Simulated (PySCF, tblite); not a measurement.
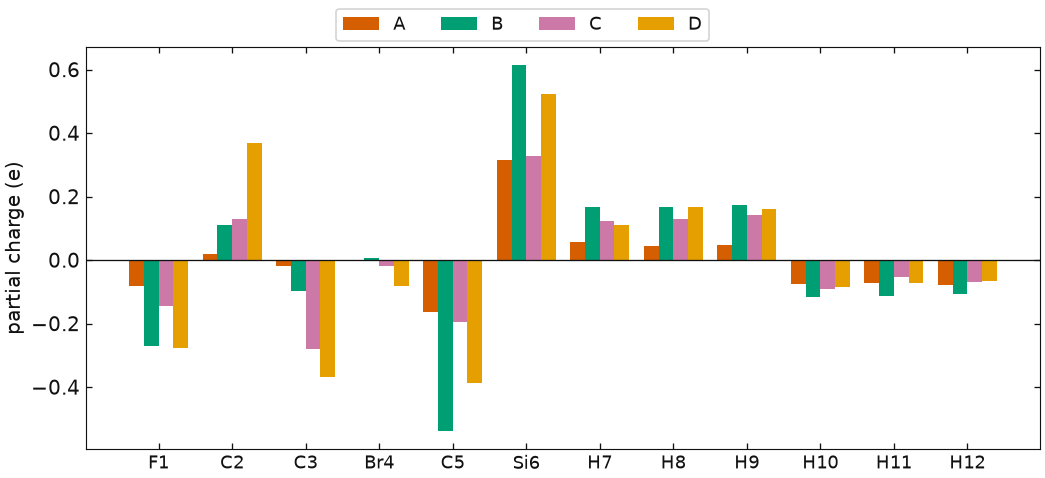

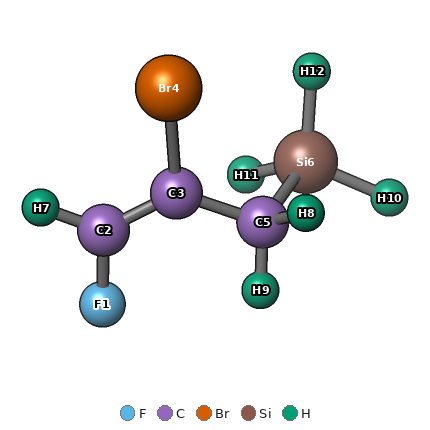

Atomic charges of C₃H₆BrFSi, SMILES F/C=C(/Br)C[SiH3] by 4 schemes, PBE0/pcSseg-1 in PySCF 2.14.0, at a GFN2-xTB geometry (a minimum by its frequencies).

The schemes are ESP fit, Hirshfeld, IAO and Mulliken. Which series is which?

A: Hirshfeld (C3 −0.02 e); B: IAO (C3 −0.10 e); C: ESP fit (C3 −0.28 e); D: Mulliken (C3 −0.37 e).

Caveats: the tight-binding geometry is rougher than a DFT one and adds to the error; one conformer of a flexible molecule.
